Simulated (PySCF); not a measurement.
## Electronic structure of C6H11NSi in real space

Input file:

```
{"job": {"xc": "WP04", "basis": "pcSseg-1", "solvent": "water", "kind": "nmr", "pop": true}, "charge": 0, "multiplicity": 1}
N      3.491122    -1.266206    -0.712993
C      2.524590    -0.696673    -0.489572
C      1.284140    -0.004609    -0.229318
C      0.628269    -0.600883     1.025337
C     -0.553880     0.226129     1.525766
C     -1.753533     0.167204     0.580513
Si    -1.272893     0.762217    -1.159241
C      0.390037    -0.109174    -1.471756
H      1.525986     1.048925    -0.038796
H      1.380751    -0.662896     1.816764
H      0.295916    -1.618621     0.804847
H     -0.237828     1.264767     1.654107
H     -0.846158    -0.148831     2.510753
H     -2.117653    -0.861390     0.538163
H     -2.566424     0.764866     0.993787
H     -2.259649     0.373095    -2.167725
H     -1.066373     2.216635    -1.158374
H      0.231445    -1.164861    -1.701529
H      0.912330     0.319555    -2.328193
```

Command:

```sh
OMP_NUM_THREADS=1 python ens_run.py task.json out
```

Geometry: GFN2-xTB.

These are results of WP04/pcSseg-1, SCF density, in a water solvent model, non-relativistic (PySCF), not measurements.

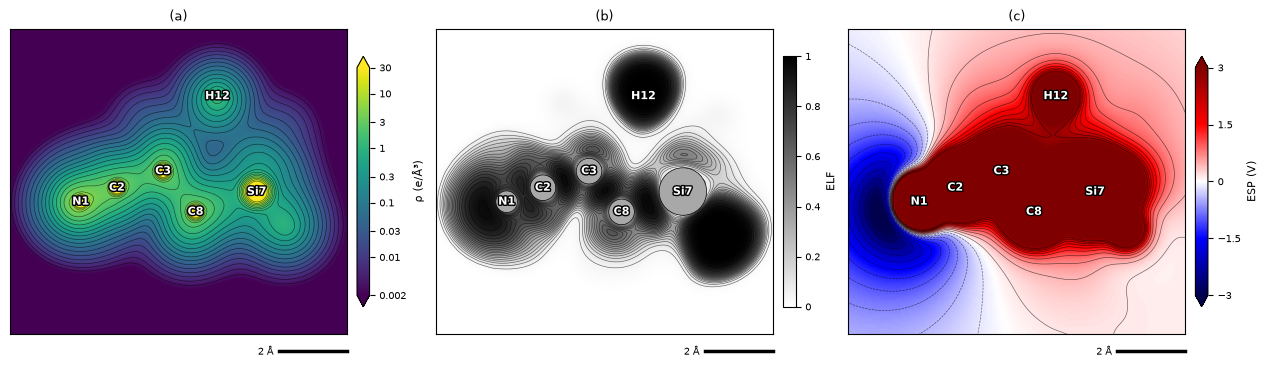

Figure 1. (a) electron density; (b) electron localisation function; (c) molecular electrostatic potential on the plane of atoms C2, C3 and C8. Grey discs cover the atomic cores in the ELF map.

Describe what can be read from this map.

- Atoms in the plane: N, C, Si and H.
- C–N (1.14 Å): ρ is about 3.6 e/Å³ halfway; the ELF peaks at about 0.85 between the atoms (a multiple bond).
- C–C (1.44 Å): the density is about 1.9 e/Å³ at the midpoint; the ELF peaks at about 0.95 between the atoms: a covalent bond.
- C–Si (1.90 Å): ρ is about 0.93 e/Å³ halfway; the ELF peaks at about 0.95 between the atoms: localised, covalent bonding.
- C–C (1.53 Å): ρ at the midpoint is about 1.6 e/Å³; the ELF peaks at about 0.95 between the atoms, as expected for localised, covalent bonding.
- The ELF also peaks beside N1, away from the bonds: lone-pair regions.
- In this plane, outside the dense part of the molecule, the potential is most negative (−3.2 V) near N1.

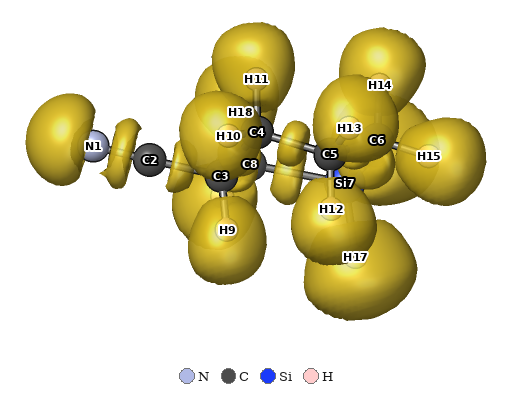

Figure 2. Isosurface of the ELF at 0.8 (yellow), seen from one side. Only the valence region is drawn (cores and ρ < 0.01 e/Å³ removed).

Where are the electrons localised?

The surface consists of five regions between bonded C–C atoms (shared pairs), one region between bonded C–N atoms (shared pairs), two regions between bonded C–Si atoms (shared pairs), eleven regions around hydrogen nuclei and one lobe on N, pointing away from the bonds (lone pairs).

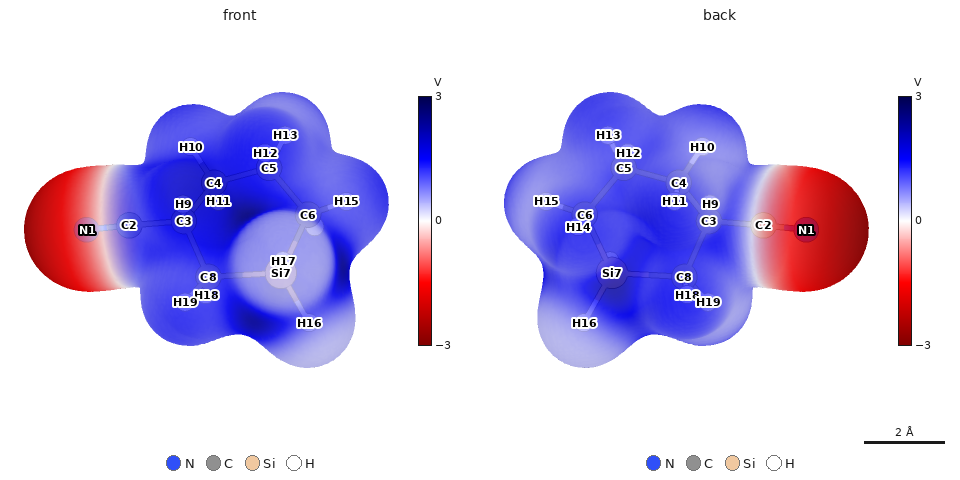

Figure 3. The molecular electrostatic potential painted on the density surface at 0.004 e/bohr³, seen from the front and from behind; red is negative and blue positive.

Where is the surface potential most negative and most positive?

The most negative region (about −2.8 V) lies over N1, the most positive (about +2.4 V) over Si7. N1 is a likely acceptor of a hydrogen bond.

What dipole moment does the calculation give?

Its dipole moment is 5.37 D.

Cost: the WP04/pcSseg-1 NMR shielding run behind this (19 atoms in its input) needed 59 s of wall time on one thread of Intel Xeon Platinum 8259CL, with a peak memory of 1.1 GiB. The host was shared, so the time is rough.
